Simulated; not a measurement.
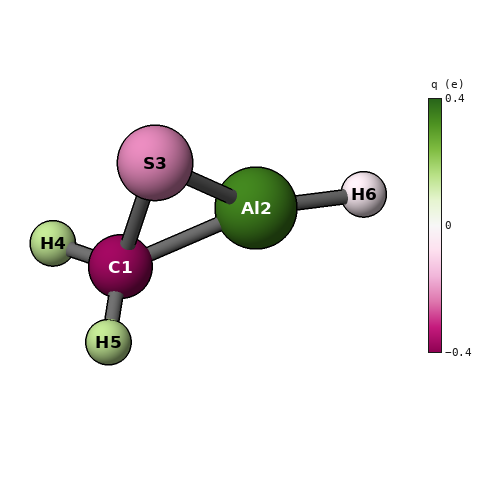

Atoms are coloured by their Mulliken charges. The geometry was computed by an optimisation with PBE0-D4/def2-TZVP. No frequency run is at hand to confirm it as a minimum. Properties computed with RKS PBE0-D4/def2-TZVP.

Which atom carries the highest charge (most positive or least negative)?

Answer. Al2 (0.34 e).

And the lowest?

Answer. C1 (−0.37 e).

List the Mulliken charges.

| atom | value (e) |
| --- | --- |
| C1 | −0.37 |
| Al2 | 0.34 |
| S3 | −0.22 |
| H4 | 0.14 |
| H5 | 0.14 |
| H6 | −0.04 |

Mulliken values depend strongly on the basis set and can even reverse the polarity of a bond.

Time and hardware: the PBE0-D4/def2-TZVP run behind this (6 atoms in its input) took 14 s of wall time on 2 threads of Arm Neoverse V2. The host was shared, and the program was a development build.
